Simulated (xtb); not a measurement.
**Run report: CH$_{8}$OSSi$_{2}$, geometry relaxation (part 4 of 4)**

CH$_{8}$OSSi$_{2}$; GFN2-xTB (xtb 6.7.1). 

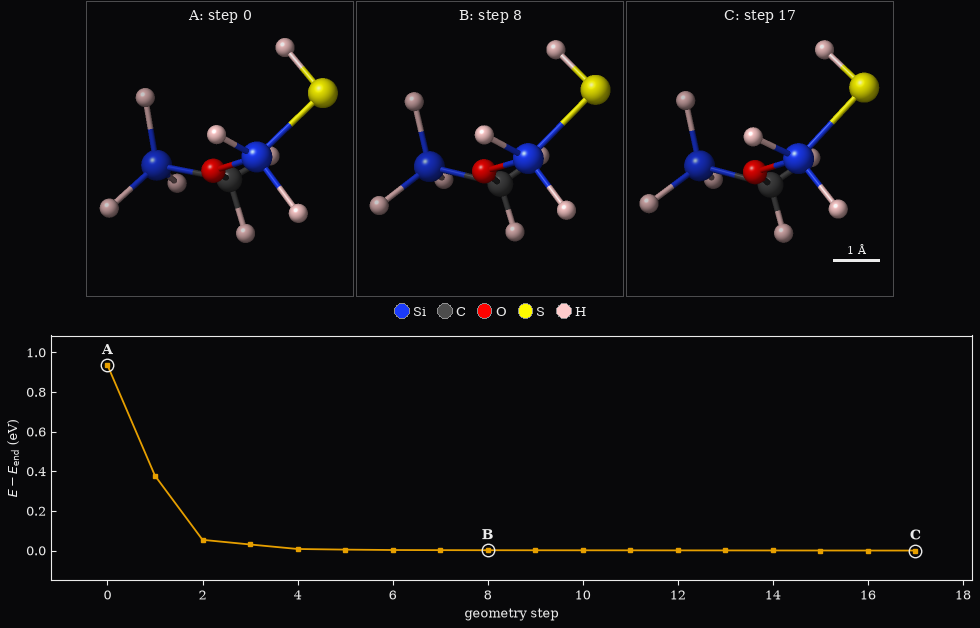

Figure 1. Frames of the relaxation (ball-and-stick view, seen at a tilt) above the curves, on which the letters mark them (steps are counted from 0).

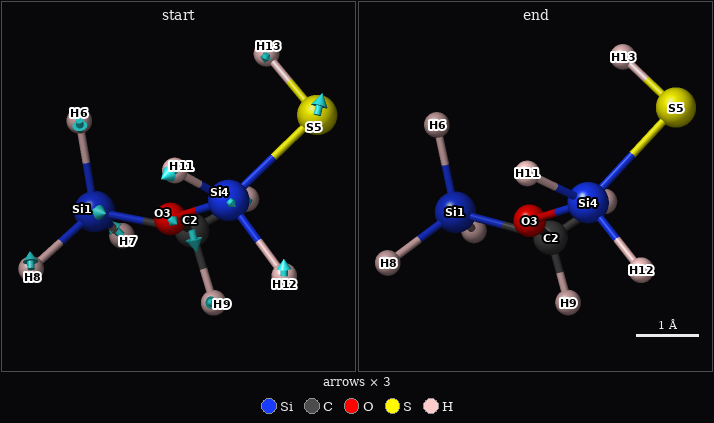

Figure 2. Before (left) and after (right) the relaxation, at one scale (ball-and-stick view, seen at a tilt). The teal arrows give the displacements, magnified 3 times. The largest moves after the best rigid fit, 0.12 Å, are those of C2 and S5. By element the largest moves are S 0.12 Å, C 0.12 Å, H 0.12 Å, Si 0.10 Å, O 0.06 Å. Among the contacts that change: C2–H9 1.230 → 1.094 Å, Si4–H12 1.574 → 1.454 Å, Si4–H11 1.333 → 1.448 Å, Si4–S5 2.050 → 2.157 Å. Among the angles that change: H6–Si1–H7 120.2° → 110.8°, C2–Si1–H6 99.2° → 108.3°, O3–C2–H10 116.0° → 109.5°. Over 17 geometry steps the energy falls by 0.936 eV. (Atoms are counted from 1 in the order of the input.)

This output came from the following input.

**Input (struc.tmol)**
```
$coord
     -3.365753406048      1.956112203384      2.142949425326  si
     -1.166830292911      0.941272582676     -0.688181562805  c
     -0.170812344405     -1.353799795682     -0.173363474673  o
      2.318316009691     -2.724191386738     -1.377100118799  si
      5.272146915093     -0.235724436786     -1.668042352946  s
     -1.385887345278      2.073879935471      4.246233499295  h
     -4.560740618217      4.250617663904      1.244422447589  h
     -5.158385402391     -0.270457602956      2.381640732127  h
     -2.408777199277      0.604202133827     -2.623242217161  h
      0.147115178802      2.370944882262     -1.277379271202  h
      2.813556535172     -4.514423430902      0.325373044138  h
      1.957605087022     -3.466645883842     -4.235613238475  h
      5.244878167115      0.735745969362      0.820802542231  h
$end
```

**File input.inp**
```
$opt
   hessian=swart
$end
```

Launch command:
```bash
xtb struc.tmol -I input.inp --gfn 2 --opt normal --chrg 0 -P 1 > run.log 2> xtb.err
```

**Summary**

| quantity | value |
| --- | --- |
| outcome | converged |
| electrons treated | 32 |
| total energy | −17.060445 hartree |
| dispersion energy | −0.009355 hartree |
| basis functions | 46 |
| HOMO | −10.21 eV |
| LUMO | −5.44 eV |
| dipole moment | 2.82 D |
| hardware | 1 thread of Intel Xeon @ 2.50GHz (Skylake/Cascade Lake), 189 GiB of memory available, shared host |
| peak memory | 0.071 GiB |

**Remarks**

Settings noted for this run: method = gfn2-xtb; task = optimise; x = {"model_hessian": "swart"}; opt_level = normal; partner = base.

Timing: the xtb run behind this (13 atoms in its input) took 0.45 s of wall time on one thread of Intel Xeon at 2.5 GHz (Skylake/Cascade Lake). The machine was shared with other jobs.
